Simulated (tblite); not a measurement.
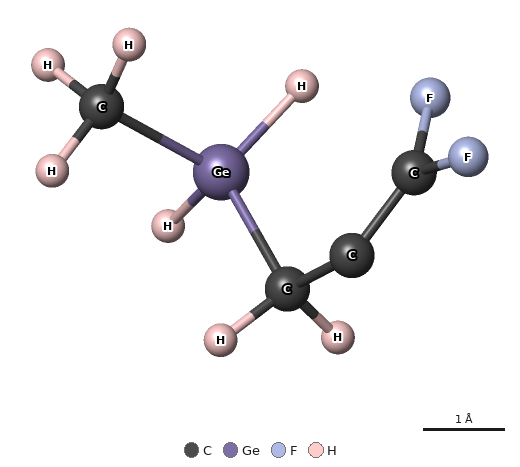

C4H7F2Ge (multiplicity 2), before the relaxation. The picture is a ball-and-stick view, seen from a free direction.

Method: GFN2-xTB geometry optimisation, gas phase in tblite.

```xyz
14

C    -1.8554    0.9390   -0.1326
Ge   -0.6549   -0.4822   -0.7374
C     0.4729   -1.1494    0.6882
C     1.5363   -0.2365    1.1082
C     2.2559    0.5358    0.3677
F     3.2130    1.3060    0.9707
F     2.1361    0.6579   -0.9920
H    -2.2673    0.6885    0.8824
H    -1.3725    1.9169   -0.1647
H    -2.7251    0.9810   -0.8593
H     0.1328   -0.0436   -1.9837
H    -1.5993   -1.6788   -1.1199
H     0.9218   -2.1080    0.3967
H    -0.1950   -1.3271    1.5537
```

Where does the relaxation end?

Answer. F7 moves most after the best rigid fit: 1.03 Å. By element the largest moves are F 1.03 Å, H 0.41 Å, C 0.27 Å, Ge 0.13 Å. Some distances before and after: Ge2–C3 1.936 → 2.056 Å, Ge2–H12 1.572 → 1.520 Å, C1–H10 1.134 → 1.087 Å, C5–F6 1.369 → 1.327 Å. Among the angles between lasting bonds that change: C4–C5–F6 118.3° → 128.7°, F6–C5–F7 116.6° → 108.2°, C3–C4–C5 127.9° → 136.2°. Among other motions, groups turn about C3–C4 by about 35°. Over 90 geometry steps the energy falls by 11.9 kcal/mol.

Final geometry:

```xyz
14

C    -1.7078    0.9961   -0.2153
Ge   -0.7032   -0.6014   -0.7745
C     0.5386   -1.2971    0.7088
C     1.6438   -0.4376    0.9573
C     2.0996    0.6596    0.4574
F     3.1807    1.3453    0.8076
F     1.4784    1.3334   -0.5816
H    -2.2317    0.8042    0.7178
H    -1.0471    1.8455   -0.0766
H    -2.4436    1.2528   -0.9727
H     0.0603   -0.4335   -2.0568
H    -1.6518   -1.7706   -0.9817
H     0.8714   -2.2874    0.3920
H    -0.0882   -1.4099    1.5963
```

After the run, drawn alike:

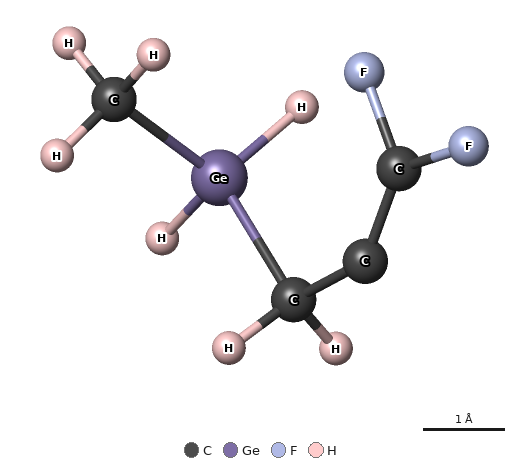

Run time: the GFN2-xTB geometry optimisation behind this (14 atoms in its input) needed 0.4 s (wall time) on one thread of Arm Neoverse V2, with a peak memory of 0.18 GiB. The host was shared, so the time is rough.
